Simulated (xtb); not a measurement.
# Run report: C₂H₁₀N₂Sn₂, molecular dynamics (part 1 of 2)

C₂H₁₀N₂Sn₂ (cyclo-(H2SnNMe)2), computed with GFN2-xTB (xtb 6.7.1).

The geometry was optimised with GFN2-xTB.

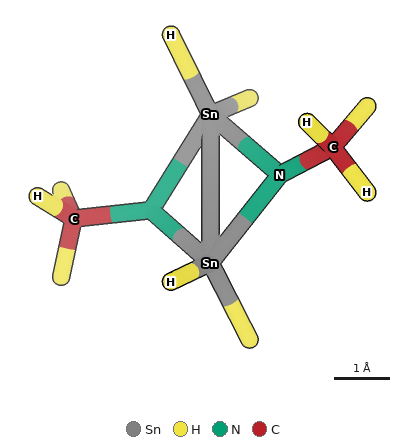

Figure 1. The input geometry (stick view, seen at a tilt). Sticks mark near contacts. Bond lengths as drawn: C–H 1.09 Å, C–N 1.44 Å, H–Sn 1.68 to 1.73 Å, N–Sn 2.05 Å and Sn–Sn 3.04 Å.

## Input (geom.xyz)
```
16
start
Sn     1.35126    -0.08832     0.70845
H      2.21163     1.35002     1.12682
H      2.23254    -1.43598     1.19840
N     -0.62496    -0.29760     1.22299
C     -1.27384     0.16774     2.42682
Sn    -1.34352    -0.20746    -0.69776
H     -2.15350    -1.62964    -1.09008
H     -2.27571     1.15192    -1.21460
N      0.64168    -0.35075    -1.19984
C      1.26789     0.06022    -2.43505
H     -0.71325    -0.18292     3.29303
H     -2.27901    -0.25042     2.47501
H     -1.35305     1.25654     2.48852
H      2.29301    -0.30887    -2.45573
H      1.29187     1.14450    -2.57406
H      0.72693    -0.37895    -3.27292
```

## File xtb.inp
```
$md
   temp=300
   time=0.2
   step=0.5
   dump=20
   hmass=1
   shake=0
   nvt=false
$end
```

Machine: 1 thread of Intel Xeon @ 2.50GHz (Skylake/Cascade Lake), 189 GiB of memory available, shared host.

Command:
```bash
xtb geom.xyz --input xtb.inp --uhf 0 --md > run.log 2> xtb.err
```

## What the program printed
```
* xtb version 6.7.1
   ID    Z sym.   atoms
    1   50 Sn     1, 6
    2    1 H      2, 3, 7, 8, 11-16
    3    7 N      4, 9
    4    6 C      5, 10

           -------------------------------------------------
          |                Calculation Setup                |
           -------------------------------------------------

          program call               : xtb geom.xyz --input xtb.inp --uhf 0 --md
          coordinate file            : geom.xyz
          omp threads                :                     1

           -------------------------------------------------
          |                 G F N 2 - x T B                 |
           -------------------------------------------------

      * Hamiltonian:
        H0-scaling (s, p, d)           1.850000    2.230000    2.230000
        zeta-weighting                 0.500000
      * Dispersion:
        s8                             2.700000
        a1                             0.520000
        a2                             5.000000
        s9                             5.000000
      * Repulsion:
        kExp                           1.500000    1.000000
        rExp                           1.000000
      * Coulomb:
        alpha                          2.000000
        third order                    shell-resolved
        anisotropic                    true
        a3                             3.000000
        a5                             4.000000
        cn-shift                       1.200000
        cn-exp                         4.000000
        max-rad                        5.000000

          ...................................................
          :                      SETUP                      :
          :.................................................:
          :  # basis functions                  46          :
          :  # atomic orbitals                  44          :
          :  # shells                           24          :
          :  # electrons                        36          :
          :  max. iterations                   250          :
          :  Hamiltonian                  GFN2-xTB          :
          :  restarted?                      false          :
          :  GBSA solvation                  false          :
          :  PC potential                    false          :
          :  electronic temp.          300.0000000     K    :
          :  accuracy                    1.0000000          :
          :  -> integral cutoff          0.2500000E+02      :
          :  -> integral neglect         0.1000000E-07      :
          :  -> SCF convergence          0.1000000E-05 Eh   :
          :  -> wf. convergence          0.1000000E-03 e    :
          :  Broyden damping             0.4000000          :
          :  net charge                          0          :
          :  unpaired electrons                  0          :
          ...................................................

 iter      E             dE          RMSdq      gap      omega  full diag
   1    -18.6972761 -0.186973E+02  0.116E+01    2.12       0.0  T
   2    -18.7341909 -0.369148E-01  0.168E+01    4.71       1.0  T
   3    -18.9242273 -0.190036E+00  0.154E+01    4.61       1.0  T
   4    -19.4279352 -0.503708E+00  0.230E+00    2.39       1.0  T
   5    -19.4632874 -0.353523E-01  0.678E-01    2.79       1.0  T
   6    -19.4663505 -0.306309E-02  0.606E-01    2.98       1.0  T
   7    -19.4669100 -0.559543E-03  0.117E-01    2.97       1.0  T
   8    -19.4670214 -0.111320E-03  0.268E-02    3.00       1.0  T
   9    -19.4670226 -0.122388E-05  0.159E-02    3.00       1.6  T
  10    -19.4670229 -0.354695E-06  0.507E-03    3.00       4.9  T
  11    -19.4670229  0.652688E-07  0.386E-03    3.00       6.5  T
  12    -19.4670229  0.155021E-07  0.308E-03    3.00       8.1  T
  13    -19.4670230 -0.106442E-06  0.470E-04    3.00      53.2  T
  14    -19.4670230 -0.274200E-08  0.653E-05    3.00     382.9  T

   *** convergence criteria satisfied after 14 iterations ***

         #    Occupation            Energy/Eh            Energy/eV
      -------------------------------------------------------------
         1        2.0000           -0.8152305             -22.1836
       ...           ...                  ...                  ...
        12        2.0000           -0.4609093             -12.5420
        13        2.0000           -0.4570743             -12.4376
        14        2.0000           -0.4519829             -12.2991
        15        2.0000           -0.4160396             -11.3210
        16        2.0000           -0.4130086             -11.2385
        17        2.0000           -0.3730504             -10.1512
        18        2.0000           -0.3542164              -9.6387 (HOMO)
        19                         -0.2438660              -6.6359 (LUMO)
        20                         -0.2335974              -6.3565
        21                         -0.1937694              -5.2727
        22                         -0.1646715              -4.4809
        23                         -0.1580976              -4.3021
       ...                                ...                  ...
        44                          0.8069358              21.9578
      -------------------------------------------------------------
                  HL-Gap            0.1103504 Eh            3.0028 eV
             Fermi-level           -0.2990412 Eh           -8.1373 eV

 SCC (total)                   0 d,  0 h,  0 min,  0.036 sec
 SCC setup                      ...        0 min,  0.000 sec (  0.489%)
 Dispersion                     ...        0 min,  0.000 sec (  0.402%)
 classical contributions        ...        0 min,  0.000 sec (  0.131%)
 integral evaluation            ...        0 min,  0.004 sec ( 11.930%)
 iterations                     ...        0 min,  0.021 sec ( 58.172%)
 molecular gradient             ...        0 min,  0.010 sec ( 28.220%)
 printout                       ...        0 min,  0.000 sec (  0.595%)

         :::::::::::::::::::::::::::::::::::::::::::::::::::::
         ::                     SUMMARY                     ::
         :::::::::::::::::::::::::::::::::::::::::::::::::::::
         :: total energy             -19.320065297104 Eh    ::
         :: gradient norm              0.000246231300 Eh/a0 ::
         :: HOMO-LUMO gap              3.002787573183 eV    ::
         ::.................................................::
         :: SCC energy               -19.466986388956 Eh    ::
         :: -> isotropic ES            0.035586239482 Eh    ::
         :: -> anisotropic ES         -0.004035084408 Eh    ::
         :: -> anisotropic XC          0.011319450733 Eh    ::
         :: -> dispersion             -0.012951499741 Eh    ::
         :: repulsion energy           0.146921091852 Eh    ::
         :: add. restraining           0.000000000000 Eh    ::
         :: total charge              -0.000000000000 e     ::
         :::::::::::::::::::::::::::::::::::::::::::::::::::::

           -------------------------------------------------
          |                Property Printout                |
           -------------------------------------------------

    * Orbital Energies and Occupations

         #    Occupation            Energy/Eh            Energy/eV
      -------------------------------------------------------------
         1        2.0000           -0.8152305             -22.1836
       ...           ...                  ...                  ...
         6        2.0000           -0.5500670             -14.9681
         7        2.0000           -0.5078091             -13.8182
         8        2.0000           -0.5020143             -13.6605
         9        2.0000           -0.4984185             -13.5627
        10        2.0000           -0.4983256             -13.5601
        11        2.0000           -0.4914617             -13.3734
        12        2.0000           -0.4609093             -12.5420
        13        2.0000           -0.4570743             -12.4376
        14        2.0000           -0.4519829             -12.2991
        15        2.0000           -0.4160396             -11.3210
        16        2.0000           -0.4130086             -11.2385
        17        2.0000           -0.3730504             -10.1512
        18        2.0000           -0.3542164              -9.6387 (HOMO)
        19                         -0.2438660              -6.6359 (LUMO)
        20                         -0.2335974              -6.3565
        21                         -0.1937694              -5.2727
        22                         -0.1646715              -4.4809
        23                         -0.1580976              -4.3021
        24                         -0.1361463              -3.7047
        25                         -0.1208285              -3.2879
        26                         -0.0891090              -2.4248
        27                         -0.0783439              -2.1318
        28                          0.0074222               0.2020
        29                          0.0404231               1.1000
       ...                                ...                  ...
        44                          0.8069358              21.9578
      -------------------------------------------------------------
                  HL-Gap            0.1103504 Eh            3.0028 eV
             Fermi-level           -0.2990412 Eh           -8.1373 eV

     #   Z          covCN         q      C6AA      α(0)
     1  50 Sn       4.377     0.236   322.170    32.724
     2   1 H        0.919     0.004     2.988     2.703
     3   1 H        0.930     0.027     2.627     2.534
     4   7 N        2.551    -0.328    28.459     7.923
     5   6 C        3.738     0.003    20.603     6.477
     6  50 Sn       4.377     0.236   322.171    32.724
     7   1 H        0.930     0.027     2.626     2.534
     8   1 H        0.919     0.004     2.988     2.704
     9   7 N        2.551    -0.328    28.459     7.923
    10   6 C        3.738     0.003    20.603     6.477
    11   1 H        0.925     0.024     2.668     2.554
    12   1 H        0.925     0.024     2.668     2.554
    13   1 H        0.924     0.008     2.924     2.674
    14   1 H        0.925     0.024     2.668     2.554
    15   1 H        0.924     0.008     2.924     2.674
    16   1 H        0.925     0.024     2.668     2.554

 Mol. C6AA /au·bohr⁶  :       5177.919863
 Mol. C8AA /au·bohr⁸  :     310089.994513
 Mol. α(0) /au        :        120.287097

Wiberg/Mayer (AO) data.
largest (>0.10) Wiberg bond orders for each atom

 ---------------------------------------------------------------------------
     #   Z sym  total        # sym  WBO       # sym  WBO       # sym  WBO
```

Time and hardware: the xtb run behind this (16 atoms in its input) took 10 s of wall time on one thread of Intel Xeon at 2.5 GHz (Skylake/Cascade Lake). The machine was shared with other jobs.
